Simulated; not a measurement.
# Stanene monolayer in a perpendicular field, part 2 of 3

What dipole does a perpendicular field induce in the stanene monolayer? A positive field points along +c.

Plane-wave DFT, r2SCAN-D4, built-in PAW (the session's first sound run).

So far. Step 2 (Relaxation): The lattice constant a goes from 4.670 to 4.612 Å.

### Step 3. Single point, field 0

A sawtooth potential applies the field, turning back in the middle of the vacuum. With the dipole correction the typed value is the field outside the slab. The induced dipole is small, so the SCF threshold is tight.

The cell differs from the one that the last finished run ended in (c 25.500 → 18.820 Å).

File input.yaml:

```yaml
crystal:
  lattice:
    - [4.6117339235, 0.0, 0.0]
    - [-2.3058669618, 3.9938787333, 0.0]
    - [0.0, 0.0, 18.8201168371]
  atoms:
    - { symbol: Sn, position: [0.6666666667, 0.3333333333, 0.4782116964] }
    - { symbol: Sn, position: [0.3333333333, 0.6666666667, 0.5217883036] }
kpoints:
  mp_grid: { grid: [12, 12, 1] }
  band_path:
    path: [[0, 0, 0], [0.5, 0, 0], [0.33333333, 0.33333333, 0], [0, 0, 0]]
    npoints: 16
hamiltonian:
  xc: r2scan
  dispersion: d4
scf:
  occupations: { method: fermi_dirac, width: 0.05 }
  convergence: { dr2_threshold: 1.0e-10 }
efield:
  axis: 3
  dipole_correction: true
  ramp_position: 0.97
  ramp_width: 0.06
  amplitude: 0
output:
  dos: { projected: true, e_range: [-6, 5] }
  bader: true
  write_potential: true
  write_density: true
  volumetric_format: npy
  elf: true
```

Launch:

```bash
$ dft run input.yaml --threads 4 --pin off --max-ram 6144MiB --backend cpu --events-out ev --progress --plain --runs-dir out
```

Numbers of over 12 decimals in the logs are rounded to 6 here.

What it wrote:

```text
[...]
Crystal: 2 atoms, lattice volume = 346.642 Å³
Basis set: ecut = 500 eV, 8823 PW (Γ), exchange–correlation on 144×144×576 points (64 copies of the dense FFT grid, shifted against one another)
Bands: 18, of which v1, the nominal top of the filled ones, is band 14 counted from 1 (13 counted from 0)
Symmetry: 6 space group operations
k-points: 19 of 144 (time reversal used)
[...]
SCF iter   1: F=—  HF=-12076.315769 eV  |F-HF|=—  |Δ(HF+E_count)|=         —  Δρ=1.93e-3  dr2=9.33e-3  dr2_τ=4.25e-3  ethr=1.77e-3  p=0.000 e·Å  D=3.47e-14 V/Å  ΔV_dip=-0.00 eV  dr2_dipole=2.25e-11  V_vac-E_F(+/−)=4.58/4.58 eV  ⟨swp⟩=7.6  Hψ=2069  notcnv=0
efield: sawtooth ramp at fractional position 0.9700 (set: `efield.ramp_position`, or a place that a band, a saddle search or an elastic batch's reference lends), width 0.0600; the density the first Hamiltonian is built on has a dipole p = 0.000 e·Å; the dipole correction subtracts the counter field D = 3.47e-14 V/Å, which shifts the + side's vacuum level by -0.00 eV against the − side's; the planar-averaged density in the ramp window peaks in size at 6.0e-6 e/Å³
[...]
SCF iter   2: F=—  HF=-12076.328457 eV  |F-HF|=—  |Δ(HF+E_count)|=   1.27e-2  Δρ=7.12e-4  dr2=2.73e-3  dr2_τ=3.56e-5  ethr=3.33e-5  p=0.000 e·Å  D=8.67e-6 V/Å  ΔV_dip=-0.00 eV  dr2_dipole=3.36e-10  V_vac-E_F(+/−)=4.37/4.37 eV  ⟨swp⟩=3.1  Hψ=873  notcnv=0
[...]
SCF iter   9: F=-12076.327251 eV  HF=-12076.327251 eV  |F-HF|=1.06e-10  |Δ(HF+E_count)|=  6.44e-10  Δρ=6.41e-8  dr2=3.65e-11  dr2_τ=2.29e-13  ethr=1.00e-12  p=-0.000 e·Å  D=-3.42e-7 V/Å  ΔV_dip=0.00 eV  dr2_dipole=4.88e-12  V_vac-E_F(+/−)=4.41/4.41 eV  ⟨swp⟩=5.0  Hψ=1036  notcnv=0
SCF 1 converged in 9 iterations: F = -12076.327251 eV  dr2 = 3.65e-11
[...]
NSCF: frozen V_eff on 49 k-points
efield: sawtooth ramp at fractional position 0.9700 (kept from the solve that this one continues, or follows in the run), width 0.0600; the density the first Hamiltonian is built on has a dipole p = -0.000 e·Å; the dipole correction subtracts the counter field D = -3.42e-7 V/Å, which shifts the + side's vacuum level by +0.00 eV against the − side's; the planar-averaged density in the ramp window peaks in size at 3.2e-9 e/Å³
[...]
SCF converged after 9 iterations
Free energy (F): -12076.327251 eV
[...]
Internal energy: -12076.325272 eV  (E = F + TS)
E sigma→0 (E₀):  -12076.326261 eV
Entropy (-TS):   -0.001979 eV (-0.989 meV/atom)
Fermi energy:    -2.076520 eV
Dipole field:    D = 0.000002 V/Å  (p = 0.000004 e·Å, saw-weighted, corrected)
Work function:   Φ+ = 4.4115 eV   Φ− = 4.4115 eV
Levels:          The Fermi level and band energies are counted from a zero that moves with the ramp; work functions are not
[...]
--- Band table (eV; the first three rows and the last of 19) ---
  k-point 0: bands = [... 10 lower, -11.9326, -5.2498, -2.3889, -2.3889, -1.4792, 0.2641, 1.4317, 1.4317]
  k-point 1: bands = [... 10 lower, -11.8675, -5.3233, -3.0852, -2.5275, -0.7548, 0.2609, 1.3718, 1.6723]
  k-point 2: bands = [... 10 lower, -11.6737, -5.6972, -3.7113, -2.8484, -0.2118, 0.2281, 1.6445, 2.2799]
  k-point 18: bands = [... 10 lower, -9.3300, -9.3300, -5.1192, -2.0767, -2.0767, 2.0179, 3.4051, 3.4051]
--- Bader charges: 2 sites ---
  site symbol  charge [e]  shift [e]
     0     Sn      0.0000     0.0000
     1     Sn      0.0000     0.0000
  estimated error of the sums over rays = 1.7e-4 e
```

It took 31 s on 4 threads of Arm Neoverse N1, shared host; peak memory 1.2 GiB; 2 min of CPU time.

Reading the cycles: dr2 is the Hartree energy of the density residual (eV), the measure of convergence; HF is the Harris–Foulkes estimate of the energy, which meets the free energy F at convergence.

This step gave:

- energy at zero smearing: -12076.3263 eV
- work function, upper face: 4.411 eV
- dipole along the normal: 3.67e-6 e·Å

Running mean over a fixed 2.7 Å (it still follows the layers) of the planar mean; the ramp of the sawtooth is left out. The electron's electrostatic potential energy less the Fermi level by z:

| z (Å) | electron's electrostatic potential energy less the Fermi level (eV) |
| --- | --- |
| 3 | 4.41 |
| 4 | 4.41 |
| 5 | 4.41 |
| 6 | 4.34 |
| 7 | 3.50 |
| 8 | 1.10 |
| 9 | -1.27 |
| 10 | -0.953 |
| 11 | 1.65 |
| 12 | 3.80 |
| 13 | 4.37 |
| 14 | 4.41 |
| 15 | 4.41 |

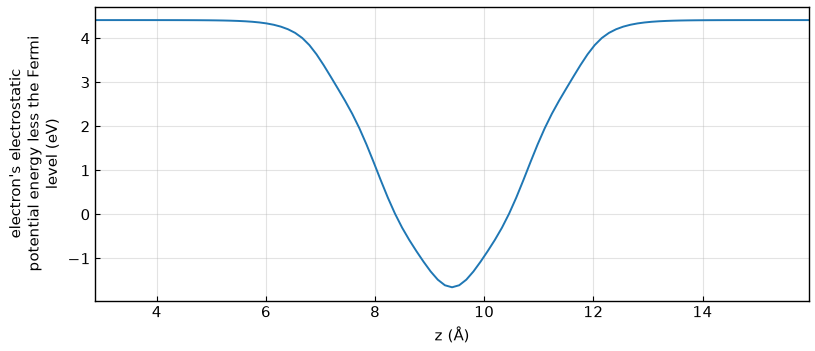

Electron's electrostatic potential energy less the Fermi level, plotted against z.

The density of states has structure finer than the step of the table below, so its rows give means over 0.5 eV, whole bins alone (the curve runs from -6 to 1.99 eV). Peaks (eV: height): -1.70: 9.14, -1.26: 2.72, 0.67: 2.44.

Density of states against energy, zero at the Fermi level; means over each step:

| energy (eV) | density of states (states/eV a cell) |
| --- | --- |
| -5.5 | 0.521 |
| -5.0 | 0.430 |
| -4.5 | 0.363 |
| -4.0 | 0.338 |
| -3.5 | 0.388 |
| -3.0 | 0.409 |
| -2.5 | 0.749 |
| -2.0 | 1.11 |
| -1.5 | 2.71 |
| -1.0 | 2.14 |
| -0.5 | 0.924 |
| 0.0 | 0.111 |
| 0.5 | 0.939 |
| 1.0 | 1.16 |
| 1.5 | 1.02 |

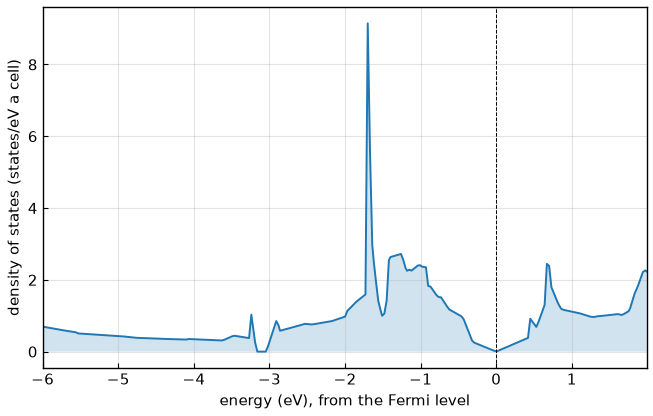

Density of states against energy.

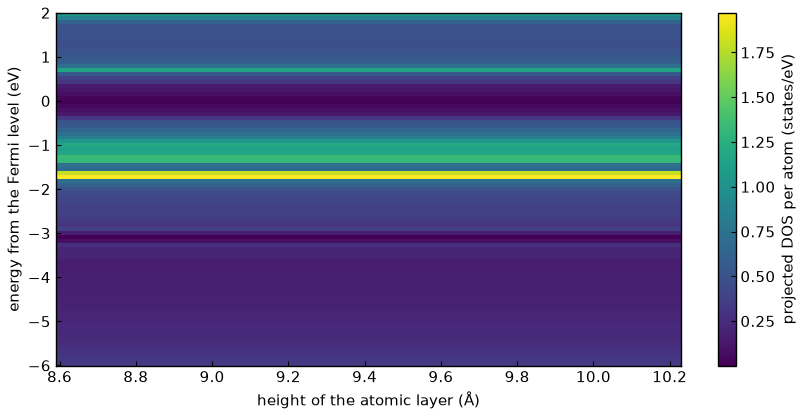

Projected DOS per atom over height of the atomic layer and energy from the Fermi level. Layers: Sn Sn from below.

Electronic bands along the path, in eV, zero at the Fermi level:

| point | band 11 | band 12 | band 13 | band 14 | band 15 | band 16 | band 17 | band 18 |
| --- | --- | --- | --- | --- | --- | --- | --- | --- |
| Γ | -9.86 | -3.17 | -0.31 | -0.31 | 0.60 | 2.34 | 3.51 | 3.51 |
| M | -8.13 | -6.48 | -1.67 | -1.02 | 0.66 | 1.76 | 5.09 | 5.97 |
| K | -7.25 | -7.25 | -3.04 | 0.00 | 0.00 | 4.09 | 5.48 | 5.48 |
| Γ | -9.86 | -3.17 | -0.31 | -0.31 | 0.60 | 2.34 | 3.51 | 3.51 |

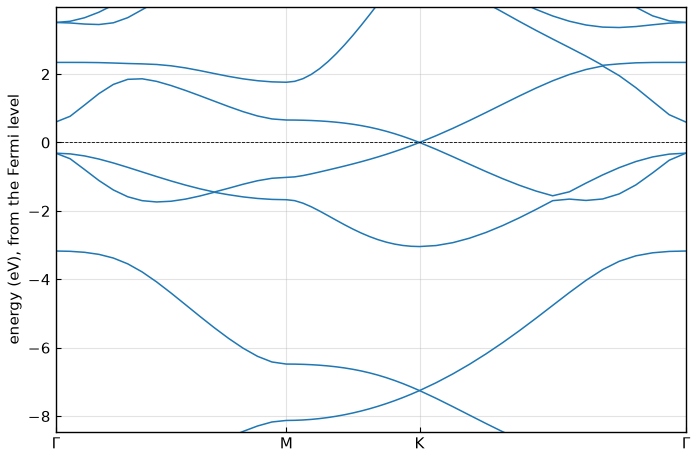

Electronic bands along the path.

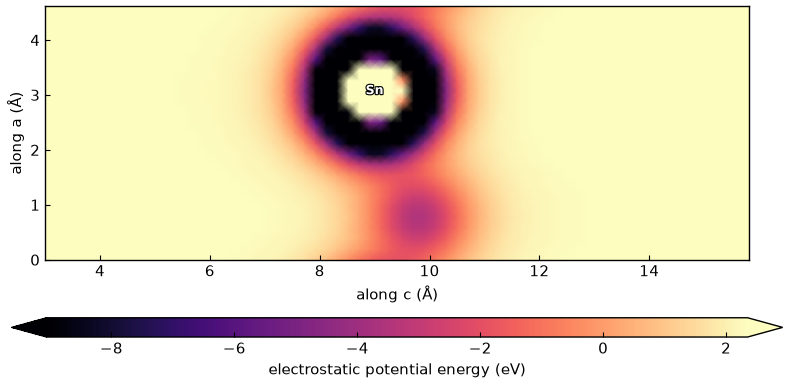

Electrostatic potential energy in the ca plane at fractional y = 0.333, with atoms of Sn within 0.2 Å of it. With pseudopotentials it is smooth inside the atoms' cores, unlike the true potential. The far vacuum is left out of the map.

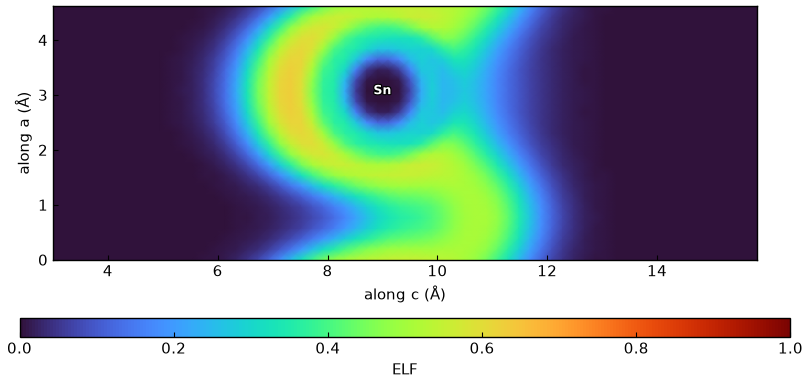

ELF in the ca plane at fractional y = 0.333, with atoms of Sn within 0.2 Å of it. It is the smooth field of the valence electrons, not physical close to the nuclei. The far vacuum is left out of the map.

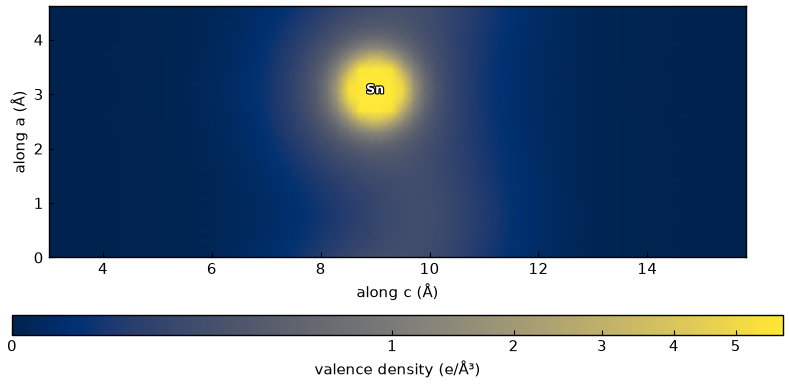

Valence density in the ca plane at fractional y = 0.333, with atoms of Sn within 0.2 Å of it. It is the smooth field of the valence electrons, not physical close to the nuclei. The colour scale is stretched toward low values. The far vacuum is left out of the map.

The work function of the upper face is 4.41 eV.

### Step 4. Single point, field 0.05 V/Å

input.yaml: that of step 3 with these lines changed.

```diff
@@ -24,6 +24,4 @@
   ramp_width: 0.06
-  amplitude: 0
+  amplitude: 0.05
 output:
-  dos: { projected: true, e_range: [-6, 5] }
-  bader: true
   write_potential: true
@@ -31,2 +29 @@
   volumetric_format: npy
-  elf: true
```

What it wrote:

```text
[...]
Crystal: 2 atoms, lattice volume = 346.642 Å³
Basis set: ecut = 500 eV, 8823 PW (Γ), exchange–correlation on 144×144×576 points (64 copies of the dense FFT grid, shifted against one another)
Bands: 18, of which v1, the nominal top of the filled ones, is band 14 counted from 1 (13 counted from 0)
Symmetry: 6 space group operations
k-points: 19 of 144 (time reversal used)
[...]
--- Band table (eV; the first three rows and the last of 19) ---
  k-point 0: bands = [... 10 lower, -11.9328, -5.2500, -2.3891, -2.3891, -1.4795, 0.2630, 1.4315, 1.4315]
  k-point 1: bands = [... 10 lower, -11.8677, -5.3235, -3.0854, -2.5277, -0.7551, 0.2600, 1.3714, 1.6721]
  k-point 2: bands = [... 10 lower, -11.6739, -5.6974, -3.7116, -2.8486, -0.2121, 0.2275, 1.6432, 2.2797]
  k-point 18: bands = [... 10 lower, -9.3307, -9.3298, -5.1194, -2.0803, -2.0735, 2.0174, 3.4036, 3.4059]
[key lines of the parts left out:]
SCF converged after 9 iterations
Free energy (F): -12076.327735 eV
Fermi energy:    -2.076733 eV
Dipole field:    D = 0.010103 V/Å  (p = 0.019354 e·Å, saw-weighted, corrected)
```

Elapsed: 25 s, on 4 threads; peak memory 1.2 GiB; 97 s of CPU time.

The dipole is 0.0194 e·Å.

### Step 5. Atoms held, field -0.05 V/Å

input.yaml: that of step 4 with these lines changed.

```diff
@@ -24,3 +24,3 @@
   ramp_width: 0.06
-  amplitude: 0.05
+  amplitude: -0.05
 output:
```

What it wrote:

```text
[...]
Crystal: 2 atoms, lattice volume = 346.642 Å³
Basis set: ecut = 500 eV, 8823 PW (Γ), exchange–correlation on 144×144×576 points (64 copies of the dense FFT grid, shifted against one another)
Bands: 18, of which v1, the nominal top of the filled ones, is band 14 counted from 1 (13 counted from 0)
Symmetry: 6 space group operations
k-points: 19 of 144 (time reversal used)
[...]
--- Band table (eV; the first three rows and the last of 19) ---
  k-point 0: bands = [... 10 lower, -11.9328, -5.2500, -2.3891, -2.3891, -1.4795, 0.2630, 1.4315, 1.4315]
  k-point 1: bands = [... 10 lower, -11.8677, -5.3235, -3.0854, -2.5277, -0.7551, 0.2600, 1.3714, 1.6721]
  k-point 2: bands = [... 10 lower, -11.6739, -5.6974, -3.7116, -2.8486, -0.2121, 0.2275, 1.6432, 2.2797]
  k-point 18: bands = [... 10 lower, -9.3307, -9.3298, -5.1194, -2.0803, -2.0735, 2.0174, 3.4036, 3.4059]
[key lines of the parts left out:]
SCF converged after 9 iterations
Free energy (F): -12076.327735 eV
Fermi energy:    -2.076733 eV
Dipole field:    D = -0.010103 V/Å  (p = -0.019354 e·Å, saw-weighted, corrected)
```

Wall time 25 s (4 threads); peak memory 1.2 GiB; 97 s of CPU time.

The dipole is -0.0194 e·Å.

### Step 6. Single point, field 0.1 V/Å

input.yaml: that of step 5 with these lines changed.

```diff
@@ -24,3 +24,3 @@
   ramp_width: 0.06
-  amplitude: -0.05
+  amplitude: 0.1
 output:
```

What it wrote:

```text
[...]
Crystal: 2 atoms, lattice volume = 346.642 Å³
Basis set: ecut = 500 eV, 8823 PW (Γ), exchange–correlation on 144×144×576 points (64 copies of the dense FFT grid, shifted against one another)
Bands: 18, of which v1, the nominal top of the filled ones, is band 14 counted from 1 (13 counted from 0)
Symmetry: 6 space group operations
k-points: 19 of 144 (time reversal used)
[...]
--- Band table (eV; the first three rows and the last of 19) ---
  k-point 0: bands = [... 10 lower, -11.9334, -5.2506, -2.3897, -2.3897, -1.4803, 0.2596, 1.4308, 1.4308]
  k-point 1: bands = [... 10 lower, -11.8684, -5.3242, -3.0861, -2.5283, -0.7559, 0.2570, 1.3700, 1.6715]
  k-point 2: bands = [... 10 lower, -11.6746, -5.6980, -3.7123, -2.8493, -0.2130, 0.2255, 1.6388, 2.2790]
  k-point 18: bands = [... 10 lower, -9.3317, -9.3300, -5.1201, -2.0844, -2.0708, 2.0159, 3.4013, 3.4060]
[key lines of the parts left out:]
SCF converged after 9 iterations
Free energy (F): -12076.329186 eV
Fermi energy:    -2.077374 eV
Dipole field:    D = 0.020208 V/Å  (p = 0.038713 e·Å, saw-weighted, corrected)
```

It took 25 s on 4 threads; peak memory 1.2 GiB.

The dipole is 0.0387 e·Å.

### Step 7. Atoms held, field 0.2 V/Å

input.yaml: that of step 6 with these lines changed.

```diff
@@ -24,3 +24,3 @@
   ramp_width: 0.06
-  amplitude: 0.1
+  amplitude: 0.2
 output:
```

What it wrote:

```text
[...]
Crystal: 2 atoms, lattice volume = 346.642 Å³
Basis set: ecut = 500 eV, 8823 PW (Γ), exchange–correlation on 144×144×576 points (64 copies of the dense FFT grid, shifted against one another)
Bands: 18, of which v1, the nominal top of the filled ones, is band 14 counted from 1 (13 counted from 0)
Symmetry: 6 space group operations
k-points: 19 of 144 (time reversal used)
[...]
--- Band table (eV; the first three rows and the last of 19) ---
  k-point 0: bands = [... 10 lower, -11.9360, -5.2533, -2.3924, -2.3924, -1.4835, 0.2454, 1.4282, 1.4282]
  k-point 1: bands = [... 10 lower, -11.8709, -5.3268, -3.0888, -2.5310, -0.7592, 0.2446, 1.3636, 1.6689]
  k-point 2: bands = [... 10 lower, -11.6772, -5.7006, -3.7150, -2.8519, -0.2165, 0.2175, 1.6145, 2.0299]
  k-point 18: bands = [... 10 lower, -9.3351, -9.3318, -5.1226, -2.0937, -2.0666, 2.0097, 3.3944, 3.4041]
[key lines of the parts left out:]
SCF converged after 9 iterations
Free energy (F): -12076.334994 eV
Fermi energy:    -2.079947 eV
Dipole field:    D = 0.040434 V/Å  (p = 0.077458 e·Å, saw-weighted, corrected)
```

Run time: 25 s. Hardware: 4 threads; peak memory 1.2 GiB; 97 s of CPU time.

The dipole is 0.0775 e·Å.

### Step 8. Atoms held, field 0.3 V/Å

input.yaml: that of step 7 with these lines changed.

```diff
@@ -24,4 +24,6 @@
   ramp_width: 0.06
-  amplitude: 0.2
+  amplitude: 0.3
 output:
+  dos: { projected: true, e_range: [-6, 5] }
+  bader: true
   write_potential: true
@@ -29 +31,2 @@
   volumetric_format: npy
+  elf: true
```

What it wrote:

```text
[...]
Crystal: 2 atoms, lattice volume = 346.642 Å³
Basis set: ecut = 500 eV, 8823 PW (Γ), exchange–correlation on 144×144×576 points (64 copies of the dense FFT grid, shifted against one another)
Bands: 18, of which v1, the nominal top of the filled ones, is band 14 counted from 1 (13 counted from 0)
Symmetry: 6 space group operations
k-points: 19 of 144 (time reversal used)
[...]
k-point 1: bands = [... 10 lower, -11.8753, -5.3311, -3.0935, -2.5354, -0.7648, 0.2220, 1.3311, 1.4631]
  k-point 2: bands = [... 10 lower, -11.6815, -5.7049, -3.7197, -2.8563, -0.2226, 0.2031, 1.4971, 1.7465]
  k-point 18: bands = [... 10 lower, -9.3403, -9.3353, -5.1270, -2.1048, -2.0641, 1.9993, 3.3834, 3.3988]
--- Bader charges: 2 sites ---
  site symbol  charge [e]  shift [e]
     0     Sn     -0.0270     0.0000
     1     Sn      0.0270     0.0000
  estimated error of the sums over rays = 1.6e-4 e
[key lines of the parts left out:]
SCF converged after 10 iterations
Free energy (F): -12076.344679 eV
Fermi energy:    -2.084246 eV
Dipole field:    D = 0.060690 V/Å  (p = 0.116263 e·Å, saw-weighted, corrected)
```

Wall time 32 s (4 threads); peak memory 1.2 GiB.

The dipole is 0.116 e·Å, and the gap 0.041 eV.

(Continued in part 3 of 3.)

[Logs are printed without paths, hosts, clocks, repeated set-up lines and the standing remarks that a program may print on its own settings, such as how far it seeks lower states.]

[Hosts, paths, dates, database ids (printed as entryN), source tags and the programs' standing remarks are cut or masked in the printed files.]

[Maps of the electrostatic potential energy from the program leave out the sawtooth potential of an applied field or a dipole correction, so their vacuum need not be flat; planar profiles and work functions include it.]
